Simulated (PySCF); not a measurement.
**Run report: C$_{3}$H$_{6}$ClGeN, excited-state calculation**

- system: C$_{3}$H$_{6}$ClGeN
- method: TDDFT wB97X-D/def2-SVPD, vertical, gas phase, core orbitals frozen in the response (PySCF 2.14.0)

Some settings of this run were made unusual or wrong on purpose. The geometry comes from this level: GFN2-xTB.

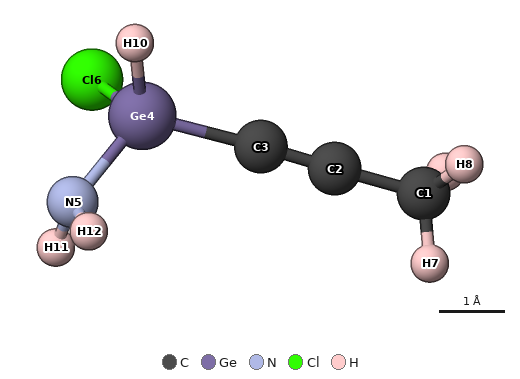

Figure 1. The structure (ball-and-stick view, seen at a tilt; atoms are numbered from 1 in the order of the input). Sticks mark near contacts.

Input file
```
{"job": {"kind": "uv", "xc": "wB97X-D", "basis": "def2-SVPD", "nstates": 1, "ntriplets": 2, "tda": false, "scf": {"aux": "def2-universal-jfit", "max_cycle": 65}}, "charge": 0, "multiplicity": 1}
C      2.763828    -0.552088     0.035449
C      1.399525    -0.084623     0.131444
C      0.267887     0.321751     0.221715
Ge    -1.547605     0.915611     0.307040
N     -2.795907    -0.400049     0.344107
Cl    -1.962177     2.018891    -1.426238
H      2.777969    -1.618018    -0.190351
H      3.283080    -0.381504     0.978042
H      3.282504    -0.014596    -0.757683
H     -1.757427     1.756378     1.541666
H     -2.983959    -0.876097    -0.526981
H     -2.726521    -1.086342     1.080481
```

The first line tells a small driver script what to run in PySCF; the rest is the geometry in Å.

Machine: 1 CPU thread, shared host.

Launched with:
```bash
OMP_NUM_THREADS=1 python <driver script> task.json out
```

What the program printed
```
final grid: 101632 points
cycle   1  E = -2704.7634559722  dE =  6.931e-02  |g| = 8.920e-01  |ddm| = 7.261e+00
cycle   2  E = -2704.7782334658  dE = -1.478e-02  |g| = 9.098e-01  |ddm| = 3.383e+00
cycle   3  E = -2704.8788256016  dE = -1.006e-01  |g| = 4.112e-02  |ddm| = 1.598e+00
cycle   4  E = -2704.8792194049  dE = -3.938e-04  |g| = 2.300e-02  |ddm| = 1.912e-01
cycle   5  E = -2704.8793516654  dE = -1.323e-04  |g| = 7.235e-03  |ddm| = 5.794e-02
cycle   6  E = -2704.8793637384  dE = -1.207e-05  |g| = 2.523e-03  |ddm| = 4.111e-02
cycle   7  E = -2704.8793653095  dE = -1.571e-06  |g| = 1.111e-03  |ddm| = 9.163e-03
cycle   8  E = -2704.8793656220  dE = -3.125e-07  |g| = 2.730e-04  |ddm| = 4.204e-03
cycle   9  E = -2704.8793656488  dE = -2.678e-08  |g| = 5.208e-05  |ddm| = 2.088e-03
cycle  10  E = -2704.8793656503  dE = -1.496e-09  |g| = 1.568e-05  |ddm| = 6.926e-04
cycle  11  E = -2704.8793656504  dE = -1.010e-10  |g| = 5.046e-06  |ddm| = 1.145e-04
converged SCF energy = -2704.8793656504

Static polarisability (au): isotropic 85.914, principal 68.107 76.857 112.779

Singlet excitations
state   eV       nm        f      main configurations
  1   6.0239    205.8   0.00083   H-1->L 0.36, H->L 0.26, H-2->L 0.11

Triplet excitations (Tamm-Dancoff, eV): 5.1493 5.6122
```

Outcome

```csv
quantity,value
outcome,converged
total energy,−2704.879366 hartree
HOMO,−9.47 eV
LUMO,1.45 eV
dipole moment,3.29 D
mean polarisability,85.91 a.u.
lowest singlet excitation,6.02 eV
wall time,26 s
peak memory,0.66 GiB
```

Diagnosis

Some settings of this run were drawn to be unusual or wrong. It converged; results that depend on the unusual settings are not reference values. Spin–orbit coupling is left out, which matters for the heavy atoms.

Hardware: one thread of Intel Xeon Platinum 8488C. The machine was shared with other jobs.
